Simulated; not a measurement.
CH₃BS: several calculations on one system

**1. Relaxation**

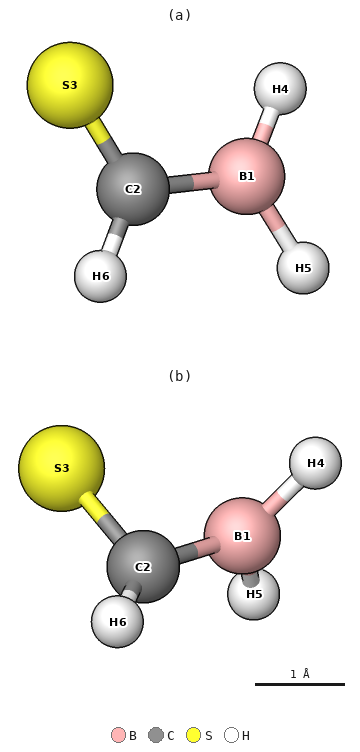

The structure of CH3BS before (top) and after (bottom) a relaxation, at one scale.

A ball-and-stick model, seen at a tilt.

The run was meant to prepare an end point of a later path (torsion) calculation, from a guessed geometry; whether the relaxed structure still is that end point isn't judged here.

All numbers below come from RKS PBE0-D4/def2-SVPD.

The input:
```yaml
crystal:
  periodic: [false, false, false]
  atoms:
    - { symbol: B, position_ang: [-0.5838, -0.2446, -0.4434] }
    - { symbol: C, position_ang: [0.5679, 0.2669, 0.4236] }
    - { symbol: S, position_ang: [1.4552, -0.686, 0.9583] }
    - { symbol: H, position_ang: [-0.7345, -1.3359, -0.6876] }
    - { symbol: H, position_ang: [-1.3769, 0.5931, -0.9173] }
    - { symbol: H, position_ang: [0.7142, 1.3424, 0.6202] }
basis:
  gaussian: { orbitals: def2-SVPD }
hamiltonian:
  xc: pbe0
  dispersion: d4
relax:
  f_tol: 0.015
  max_steps: 40
```

Run as
```bash
dft run input.yaml --threads 1 --pin off --max-ram 2048MiB --backend cpu --events-out ev --progress --plain --runs-dir out
```

### Describe what moved and what it gained.

Over 16 accepted moves (18 points after the start) the energy falls by 47.6 kcal/mol. Largest force component: 11 eV/Å at the start, 0.0053 eV/Å at the end. The line search rejected the trial steps at points 5, 17 of the run, counted from 0. H5 moves most after the best rigid fit: 0.99 Å. By element the largest moves are H 0.99 Å, S 0.93 Å, C 0.28 Å, B 0.05 Å. Some distances before and after: B1–S3 2.513 → 2.192 Å, C2–S3 1.408 → 1.630 Å, B1–H4 1.128 → 1.207 Å, B1–H5 1.247 → 1.207 Å. Among the angles between lasting bonds that change: B1–C2–S3 117.6° → 87.8°, B1–C2–H6 121.8° → 145.6°, S3–C2–H6 120.6° → 126.6°. Among other motions, torsion angles change about B1–C2 by about 90°. The run took about 50 core-seconds on a shared host.

**2. Relaxation**

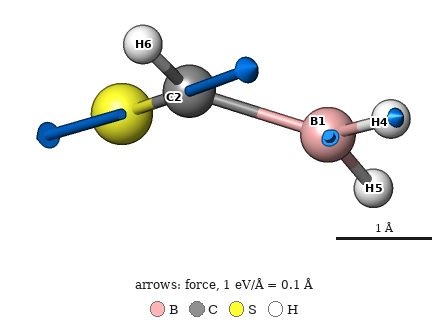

Starting geometry of CH₃BS with the computed forces as blue arrows. Style: ball-and-stick. Shown from a free direction.

The run was meant to prepare an end point of a later path (torsion) calculation, from a guessed geometry; whether the relaxed structure still is that end point isn't judged here.

Method: RKS PBE0-D4/def2-SVPD. Settings: no spin polarisation; force threshold 0.015 eV/Å; at most 40 steps.

Q: Is this structure relaxed? If not, where do the atoms go?

A: It isn't relaxed: the largest force vector, on the S atom, is 16.94 eV/Å. The final displacements have little in common with the starting forces (cosine between the two patterns −0.10). The energy falls by 2.067 eV in 14 accepted moves (15 points after the start). The largest force component goes from 17 to 0.011 eV/Å. The line search rejected the trial step at point 10 of the run, counted from 0. The atom that moves furthest after the best rigid fit is an H atom (0.96 Å). Largest moves by element: H 0.96 Å, S 0.92 Å, C 0.26 Å, B 0.11 Å. Some distances before and after: B–S 2.513 → 2.191 Å, C–S 1.408 → 1.630 Å, B–H 1.128 → 1.207 Å, B–H 1.247 → 1.207 Å. Among the angles between lasting bonds that change: B–C–S 117.6° → 87.7°, B–C–H 121.8° → 145.6°, S–C–H 120.6° → 126.7°. Among other motions, torsion angles change about B–C by about 90°.

**3. Path**

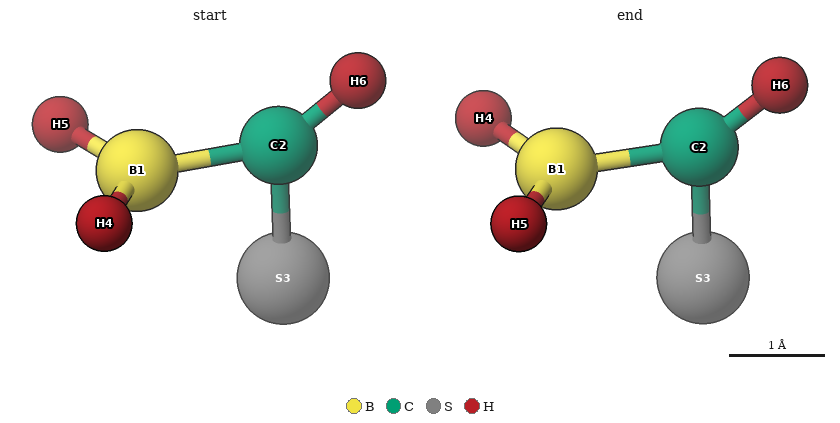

The two relaxed end points of a path for CH$_{3}$BS. Style: ball-and-stick. Shown at a tilt.

Level of theory: RKS PBE0-D4/def2-SVPD.

The input:
```yaml
crystal:
  periodic: [false, false, false]
  atoms:
    - { symbol: B, position_ang: [-0.520934, -0.246496, -0.441929] }
    - { symbol: C, position_ang: [0.384036, 0.443281, 0.580608] }
    - { symbol: S, position_ang: [1.585496, -0.541627, 0.086751] }
    - { symbol: H, position_ang: [-1.208397, -1.173099, -0.088416] }
    - { symbol: H, position_ang: [-0.645964, 0.240017, -1.539198] }
    - { symbol: H, position_ang: [0.447862, 1.213823, 1.355984] }
basis:
  gaussian: { orbitals: def2-SVPD }
hamiltonian:
  xc: pbe0
  dispersion: d4
neb:
  order_check: false
  images: 5
  f_tol: 0.05
  max_iterations: 60
  initial_path: idpp
  final_atoms:
    - { symbol: B, position_ang: [-0.52063398, -0.24697776, -0.44168377] }
    - { symbol: C, position_ang: [0.38403269, 0.4427663, 0.58149521] }
    - { symbol: S, position_ang: [1.58727548, -0.53690248, 0.08182255] }
    - { symbol: H, position_ang: [-0.65143753, 0.24348023, -1.53661876] }
    - { symbol: H, position_ang: [-1.20395276, -1.1777061, -0.09062525] }
    - { symbol: H, position_ang: [0.44681511, 1.21123882, 1.35941003] }
```

Launched with:
```bash
dft run input.yaml --threads 1 --pin off --max-ram 2048MiB --backend cpu --events-out ev --progress --plain --runs-dir out
```

> Predict the minimum-energy path and its barrier.

The two ends have the same energy, and the highest point, image 3, lies 8.4 kcal/mol above the start. The motion is a rotation about the B1–C2 bond by about 180°. No bond forms or breaks between the ends. Bond angles that change up to the highest image, for instance: B1–C2–S3 87.8° → 122.1°, B1–C2–H6 145.6° → 120.3°. The band converged in 8 iterations. The largest component of the band force went from 4 to 0.025 eV/Å. The climbing image converged on the top of the path. Its vibrational analysis gives one imaginary mode (238i cm⁻¹), as a transition state must have.

Energies of the converged images:

```tsv
image	path (Å)	E (kcal/mol)
0	0.00	0.0
1	0.64	3.4
2	1.28	6.8
3	1.92	8.4
4	2.56	6.8
5	3.20	3.4
6	3.84	0.0
```

The geometry at the top of the path:

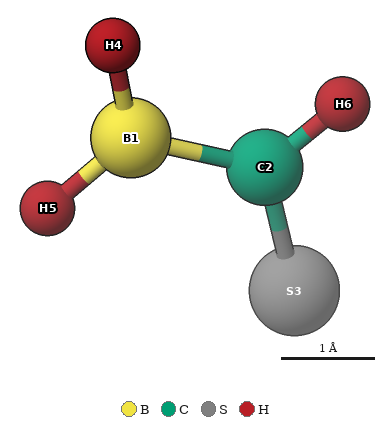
